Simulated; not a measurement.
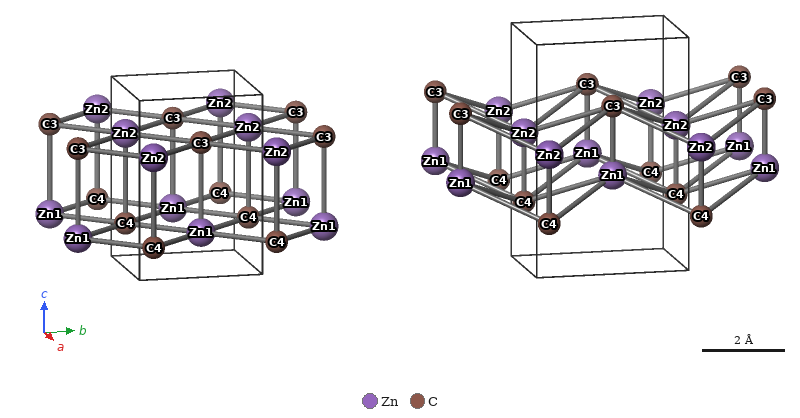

Two geometries of crystalline ZnC (a generated structure, set up in Pmmn) (coarse preliminary run), drawn at one scale. One is the start of a relaxation, the other its converged end. A ball-and-stick model of the cell of the calculation, seen slightly off an axis.

All numbers below come from DFT PBE, scalar-relativistic, plane waves, PAW. Set-up: plane-wave cutoff 420 eV; k-point mesh 6 × 4 × 4; occupations gaussian; smearing width 0.1 eV; no spin polarisation; cell and atoms relaxed; force threshold 0.04 eV/Å; at most 70 steps.

Q: Which one is relaxed?

A: The left one is the relaxed one. The largest moves relative to the cell, 0.79 Å, are those of Zn1 and Zn2. Zn2 goes along +c. By element the largest moves are Zn 0.79 Å, C 0.13 Å. The volume changes by −30.3 %, with a 2.690 → 3.003 Å (+11.6 %), b 3.858 → 3.121 Å (−19.1 %), c 5.876 → 4.533 Å (−22.9 %). Near-neighbour distances that change, for instance: Zn1–C3 4.135 → 2.266 Å, Zn1–C3 (another image) 1.741 → 2.266 Å, Zn1–C4 2.501 → 2.166 Å. New near contacts form: Zn1–C3 (4.14 → 2.27 Å), Zn2–C4 (4.14 → 2.27 Å). The space group (tolerance 0.01 Å) goes from Pmmn (No. 59) to Immm (No. 71). The energy falls by 1143 meV per atom in 14 accepted moves (17 points after the start). Largest force component: 6.6 eV/Å at the start, 0.00052 eV/Å at the end. Pressure: 13.57 GPa at the start and 0.07 GPa at the end. The line search rejected the trial step at point 12 of the run, counted from 0. At 2 points the geometry stayed and the basis and grid were re-selected for the new cell (energy shift of 0.2 meV per atom at most each time). Cost: 65 s on 1 thread of Arm Neoverse V1, on a shared host, peak memory 0.4 GiB.

Limits of the set-up: the k-point mesh may be coarse for a cell with partly filled bands.
